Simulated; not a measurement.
# Diamond(111) ending in SH, face by face

A diamond(111) slab of 6 atomic planes whose upper face ends in SH on 25 % of the surface atoms and hydrogen on the rest, and whose lower face ends in hydrogen (a = 2.522 Å in the plane for the 1 × 1 cell; the run's own cell, to which the k-points belong, is 2 × 2). Each panel weighs the states by their share in the outer region on that side and the vacuum beyond, unfolded onto the zone of the 1 × 1 surface cell. Computed with PBE (a plane-wave cutoff of 420 eV and 6 × 6 × 1 k-points). Zero is the highest filled state on the path.

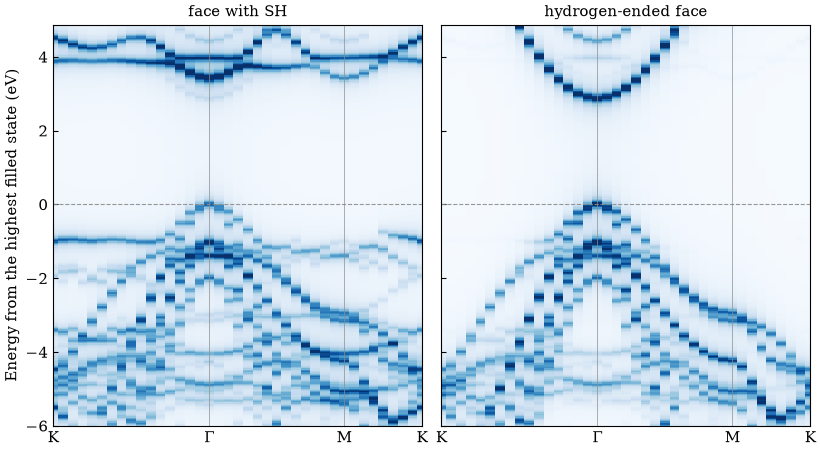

Some levels keep to one side. These, for example, have over 60 % of the weight in the outer layers of one face and under 10 % in those of the other:

| held by | point | energy (eV) | share there (%) | share at the other face (%) |
| --- | --- | --- | --- | --- |
| face with SH | M | 3.97 | 97 | 0 |
| face with SH | Γ | 3.42 | 95 | 1 |
| face with SH | K | −1.00 | 95 | 0 |
| hydrogen-ended face | Γ | 2.87 | 84 | 2 |

The region with SH holds two atomic planes of diamond and that of the other face three, so diamond's own bands carry less weight in the former. For comparison, half of the levels shown have more than 25 % of their weight in the outer layers with SH and more than 30 % in those of the other face. In so thin a slab bulk bands appear as separate lines too, which reach both faces. Empty levels, the lowest ones included, can lie mostly in the vacuum beyond the atoms, which counts to the nearer face. For this picture levels are drawn 120 meV wide (full width at half height); dark means much weight. Each panel has its own colour scale. Spin–orbit coupling is left out.

Measured cost: 93 s on 4 threads of Arm Neoverse V2, shared host (SCF, states at listed k-points and DOS, PBE, H8C24S, 33 atoms, k-mesh 6×6×1, cutoff 420 eV).
